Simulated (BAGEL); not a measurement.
# C3H4FSi− (SMILES CC#C[SiH-]F) at 4 levels

Wanted: a comparison of 4 runs (B3LYP/6-31G*, B3LYP/cc-pVDZ, PBE0/cc-pVDZ, RI-MP2/cc-pVDZ) of C3H4FSi−. 

Program for the calculation: BAGEL 1.2.2.

## 1. The system as given

The species is C3H4FSi− (9 atoms), meant as a singlet with charge -1. SMILES: `CC#C[SiH-]F`. The coordinates come from a GFN2-xTB relaxation.

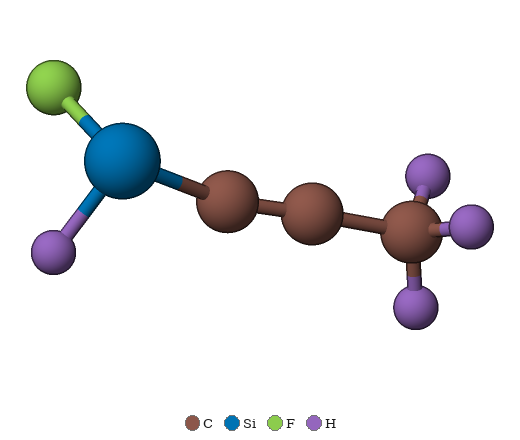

The structure, seen from a chosen angle (carbon brown, silicon blue, fluorine green, hydrogen purple).

## 2. A single-point energy at B3LYP/6-31G(d) (density fitting with qzvpp-jkfit, spherical functions) (run 1)

input.json reads:

```json
{ "bagel": [

{
  "title": "molecule",
  "basis": "6-31gs.json",
  "df_basis": "qzvpp-jkfit",
  "angstrom": "true",
  "geometry": [
    { "atom": "C", "xyz": [   -0.118790,   -1.793070,   -0.737020 ] },
    { "atom": "C", "xyz": [    0.018340,   -0.462950,   -0.145980 ] },
    { "atom": "C", "xyz": [    0.057100,    0.642300,    0.348370 ] },
    { "atom": "Si", "xyz": [    0.743420,    2.230780,    1.055980 ] },
    { "atom": "F", "xyz": [    0.010500,    3.369850,   -0.014390 ] },
    { "atom": "H", "xyz": [    0.799310,   -2.380140,   -0.602420 ] },
    { "atom": "H", "xyz": [   -0.945820,   -2.350240,   -0.277860 ] },
    { "atom": "H", "xyz": [   -0.317430,   -1.718180,   -1.812260 ] },
    { "atom": "H", "xyz": [   -0.246640,    2.461640,    2.185590 ] }
  ]
},
{
  "title": "ks",
  "xc_func": "b3lyp",
  "charge": -1
},
{
  "title": "print",
  "file": "orbitals.molden",
  "orbitals": "true"
}

]}
```

The basis set 6-31G* is read from a file made from the Basis Set Exchange's data (not shown).

Started as:

```bash
$ BAGEL_NUM_THREADS=1 BAGEL input.json > input.out
```

What it wrote:

```text
* using 1 threads per process

  ===============================================================
  ===============================================================

  *** Geometry ***

  { "atom" : "C", "xyz" : [     -0.224481,     -3.388411,     -1.392766 ] },
  { "atom" : "C", "xyz" : [      0.034658,     -0.874849,     -0.275862 ] },
  { "atom" : "C", "xyz" : [      0.107903,      1.213771,      0.658324 ] },
  { "atom" : "Si", "xyz" : [      1.404860,      4.215563,      1.995513 ] },
  { "atom" : "F", "xyz" : [      0.019842,      6.368094,     -0.027193 ] },
  { "atom" : "H", "xyz" : [      1.510477,     -4.497813,     -1.138409 ] },
  { "atom" : "H", "xyz" : [     -1.787341,     -4.441310,     -0.525079 ] },
  { "atom" : "H", "xyz" : [     -0.599856,     -3.246890,     -3.424675 ] },
  { "atom" : "H", "xyz" : [     -0.466082,      4.651825,      4.130167 ] },

  Number of auxiliary basis functions:      502

  Since a DF basis is specified, we compute 2- and 3-index integrals:
    o Being stored without compression. Storage requirement is 0.027 GB

  Number of basis functions:       82
  Number of electrons      :       45

    * METHOD: MOLECULE                             0.18

  *** Kohn-Sham DFT ***

    * Removing 15389 points whose weight is below 1.00e-10
    * Grid points: 118765

  === Nuclear Repulsion ===
   179.9588107164

       - DIIS with orbital gradients will be used.

  === KS iteration (b3lyp / 6-31gs.json) ===
      0       -463.60082499          0.14185274           0.35
      1       -283.26891678          0.21961152           0.38
      2       -374.48624673          0.12691497           0.34
      3       -432.30628535          0.16994614           0.33
      4       -473.38841624          0.11385326           0.34
      5       -502.96537493          0.06561673           0.36
[... 19 lines of this table left out ...]
     25       -506.04880110          0.00000002           0.33
     26       -506.04880110          0.00000001           0.33
    * SCF iteration converged.

    * Permanent dipole moment:
           (    0.582733,     2.041650,     0.914749) a.u.

    * METHOD: KS                                   9.66

    * METHOD: PRINT                                0.01

  ===============================================================
```

It took 10 s on 1 thread of Intel Xeon 6975P-C (Granite Rapids), shared host; peak memory 0.47 GiB.

## 3. A single-point energy at B3LYP/cc-pVDZ (density fitting with qzvpp-jkfit) (run 2)

job.json reads:

```json
{ "bagel": [

{
  "title": "molecule",
  "basis": "cc-pvdz.json",
  "df_basis": "qzvpp-jkfit",
  "angstrom": "true",
  "geometry": [
    { "atom": "C", "xyz": [   -0.118790,   -1.793070,   -0.737020 ] },
    { "atom": "C", "xyz": [    0.018340,   -0.462950,   -0.145980 ] },
    { "atom": "C", "xyz": [    0.057100,    0.642300,    0.348370 ] },
    { "atom": "Si", "xyz": [    0.743420,    2.230780,    1.055980 ] },
    { "atom": "F", "xyz": [    0.010500,    3.369850,   -0.014390 ] },
    { "atom": "H", "xyz": [    0.799310,   -2.380140,   -0.602420 ] },
    { "atom": "H", "xyz": [   -0.945820,   -2.350240,   -0.277860 ] },
    { "atom": "H", "xyz": [   -0.317430,   -1.718180,   -1.812260 ] },
    { "atom": "H", "xyz": [   -0.246640,    2.461640,    2.185590 ] }
  ]
},
{ "title": "ks", "xc_func": "b3lyp", "charge": -1 },
{ "title": "print", "file": "orbitals.molden", "orbitals": "true" }

]}
```

The basis set cc-pVDZ is read from a file made from the Basis Set Exchange's data (not shown).

Started as:

```bash
$ BAGEL_NUM_THREADS=1 BAGEL job.json > job.out
```

What it wrote:

```text
* using 1 threads per process

  ===============================================================
  ===============================================================

  *** Geometry ***

  { "atom" : "C", "xyz" : [     -0.224481,     -3.388411,     -1.392766 ] },
  { "atom" : "C", "xyz" : [      0.034658,     -0.874849,     -0.275862 ] },
  { "atom" : "C", "xyz" : [      0.107903,      1.213771,      0.658324 ] },
  { "atom" : "Si", "xyz" : [      1.404860,      4.215563,      1.995513 ] },
  { "atom" : "F", "xyz" : [      0.019842,      6.368094,     -0.027193 ] },
  { "atom" : "H", "xyz" : [      1.510477,     -4.497813,     -1.138409 ] },
  { "atom" : "H", "xyz" : [     -1.787341,     -4.441310,     -0.525079 ] },
  { "atom" : "H", "xyz" : [     -0.599856,     -3.246890,     -3.424675 ] },
  { "atom" : "H", "xyz" : [     -0.466082,      4.651825,      4.130167 ] },

  Number of auxiliary basis functions:      502

  Since a DF basis is specified, we compute 2- and 3-index integrals:
    o Being stored without compression. Storage requirement is 0.035 GB

  Number of basis functions:       94
  Number of electrons      :       45

    * METHOD: MOLECULE                             0.19

  *** Kohn-Sham DFT ***

    * Removing 15389 points whose weight is below 1.00e-10
    * Grid points: 118765

  === Nuclear Repulsion ===
   179.9588107164

       - DIIS with orbital gradients will be used.

  === KS iteration (b3lyp / cc-pvdz.json) ===
      0       -466.13553909          0.09325787           0.46
      1       -290.87884100          0.16670664           0.46
      2       -386.04341146          0.16918751           0.39
      3       -477.35475517          0.10540166           0.40
      4       -489.62607458          0.08935011           0.43
      5       -499.21766676          0.08583674           0.42
[... 14 lines of this table left out ...]
     20       -506.08211812          0.00000003           0.39
     21       -506.08211812          0.00000001           0.38
    * SCF iteration converged.

    * Permanent dipole moment:
           (    0.443987,     1.977292,     0.916737) a.u.

    * METHOD: KS                                   9.50

    * METHOD: PRINT                                0.01

  ===============================================================
```

It took 10 s on 1 thread of Intel Xeon 6975P-C (Granite Rapids), shared host; peak memory 0.52 GiB.

Run 3 isn't shown in full; the table further down has it.

## 4. A single-point energy at RI-MP2/cc-pVDZ (density fitting with qzvpp-jkfit) (run 4)

calc.json reads:

```json
{ "bagel": [

{
  "title": "molecule",
  "basis": "cc-pvdz.json",
  "df_basis": "qzvpp-jkfit",
  "angstrom": true,
  "geometry": [
    { "atom": "C", "xyz": [   -0.118790,   -1.793070,   -0.737020 ] },
    { "atom": "C", "xyz": [    0.018340,   -0.462950,   -0.145980 ] },
    { "atom": "C", "xyz": [    0.057100,    0.642300,    0.348370 ] },
    { "atom": "Si", "xyz": [    0.743420,    2.230780,    1.055980 ] },
    { "atom": "F", "xyz": [    0.010500,    3.369850,   -0.014390 ] },
    { "atom": "H", "xyz": [    0.799310,   -2.380140,   -0.602420 ] },
    { "atom": "H", "xyz": [   -0.945820,   -2.350240,   -0.277860 ] },
    { "atom": "H", "xyz": [   -0.317430,   -1.718180,   -1.812260 ] },
    { "atom": "H", "xyz": [   -0.246640,    2.461640,    2.185590 ] }
  ]
},
{
  "title": "hf",
  "charge": -1
},
{
  "title": "mp2",
  "charge": -1,
  "ncore": 9
}

]}
```

The basis set cc-pVDZ is read from a file made from the Basis Set Exchange's data (not shown).

Started as:

```bash
$ BAGEL_NUM_THREADS=1 BAGEL calc.json > calc.out
```

What it wrote:

```text
* using 1 threads per process

  ===============================================================
  ===============================================================

  *** Geometry ***

  { "atom" : "C", "xyz" : [     -0.224481,     -3.388411,     -1.392766 ] },
  { "atom" : "C", "xyz" : [      0.034658,     -0.874849,     -0.275862 ] },
  { "atom" : "C", "xyz" : [      0.107903,      1.213771,      0.658324 ] },
[... 5 lines of this table left out ...]
  { "atom" : "H", "xyz" : [     -0.466082,      4.651825,      4.130167 ] },

  Number of auxiliary basis functions:      502

  Since a DF basis is specified, we compute 2- and 3-index integrals:
    o Being stored without compression. Storage requirement is 0.035 GB

  Number of basis functions:       94
  Number of electrons      :       45

    * METHOD: MOLECULE                             0.22

  *** RHF ***

  === Nuclear Repulsion ===
   179.9588107164

      * DIIS with orbital gradients will be used.

  === RHF iteration (cc-pvdz.json) ===
      0       -504.03242746          0.01410771           0.07
      1       -504.22641622          0.00829074           0.06
      2       -504.28975697          0.00188161           0.06
[... 15 lines of this table left out ...]
     18       -504.29378994          0.00000001           0.06
    * SCF iteration converged.

    * Permanent dipole moment:
           (    0.489787,     2.277074,     0.930246) a.u.

    * METHOD: HF                                   1.38

  *** RHF ***

  === Nuclear Repulsion ===
   179.9588107164

      * DIIS with orbital gradients will be used.

  === RHF iteration (cc-pvdz.json) ===
      0       -504.29378994          0.00000001           0.06
    * SCF iteration converged.

    * Permanent dipole moment:
           (    0.489787,     2.277073,     0.930246) a.u.

  === DF-MP2 calculation ===

    * freezing 9 orbitals
    * 3-index integral transformation done
    * assembly done

      MP2 correlation energy:   -0.6746948964      0.04

      MP2 total energy:       -504.9684848394

    * METHOD: MP2                                  0.17

  ===============================================================
```

Wall time 2.1 s (1 thread of Intel Xeon 6975P-C (Granite Rapids), shared host); peak memory 0.13 GiB.

## 5. The series

```csv
run,level,frozen core orbitals,energy (Eh),HOMO energy (eV),LUMO energy (eV),HOMO–LUMO gap (eV),wall time
1,"B3LYP/6-31G* (density fitting with qzvpp-jkfit, spherical functions)",–,-506.048801,0.70,5.15,4.45,10 s
2,B3LYP/cc-pVDZ (density fitting with qzvpp-jkfit),–,-506.082118,0.63,5.03,4.40,10 s
3,PBE0/cc-pVDZ (density fitting with qzvpp-jkfit),–,-505.698930,0.41,5.17,4.76,9.6 s
4,RI-MP2/cc-pVDZ (density fitting with qzvpp-jkfit),9,-504.968485,–,–,–,2.1 s
```

## 6. Outcome

| quantity | value |
| --- | --- |
| run 4: total energy | -504.96848 Eh |
| run 4: correlation energy (9 core orbitals frozen) | -674.7 mEh |

**Reading.** Over runs 1, 2, 3 the HOMO–LUMO gap runs from 4.40 eV (B3LYP/cc-pVDZ) to 4.76 eV (PBE0/cc-pVDZ). The empty levels of an anion lie above zero and hang on the basis. Totals of different functionals can't be ranked against each other. In runs 1, 2, 3 the HOMO lies above zero, so the outermost electron may be held by the basis alone. All runs together took 32 s, the longest 10 s.
